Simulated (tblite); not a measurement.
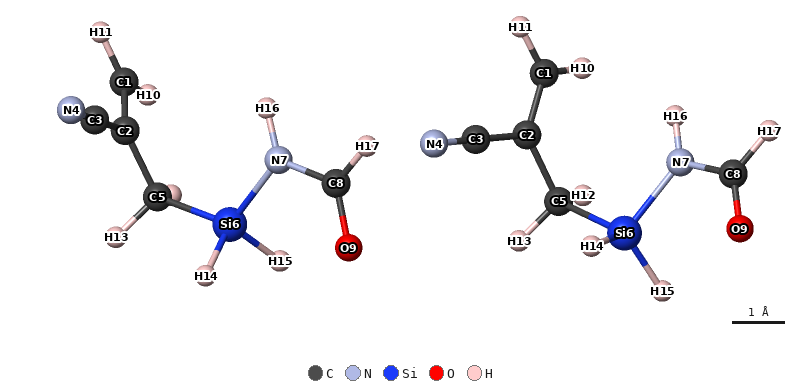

Two geometries of C₅H₈N₂OSi, drawn at one scale. One is the start of a relaxation, the other its converged end. The picture is a ball-and-stick view, seen from a free direction.

Theory: GFN2-xTB geometry optimisation, gas phase (tblite). 

Q: Which geometry has the lower energy?

A: The right one is the relaxed one. After 171 geometry steps the energy has fallen by 0.905 eV. The atom that moves furthest after the best rigid fit is H10 (1.08 Å). Largest moves by element: H 1.08 Å, N 1.07 Å, C 0.67 Å, O 0.41 Å, Si 0.30 Å. Near-neighbour distances that change, for instance: Si6–O9 2.903 → 2.727 Å, C5–Si6 1.811 → 1.920 Å, N7–C8 1.450 → 1.342 Å, C8–O9 1.276 → 1.206 Å. Among the angles between lasting bonds that change: C5–Si6–N7 117.7° → 102.9°, H14–Si6–H15 105.9° → 115.7°, C2–C5–Si6 118.6° → 111.6°. Among other motions, groups turn about C5–Si6 by about 30°.

Timing: the GFN2-xTB geometry optimisation behind this (17 atoms in its input) took 1.4 s of wall time on one thread of Arm Neoverse V1, with a peak memory of 0.18 GiB. The host was shared, so the time is rough.
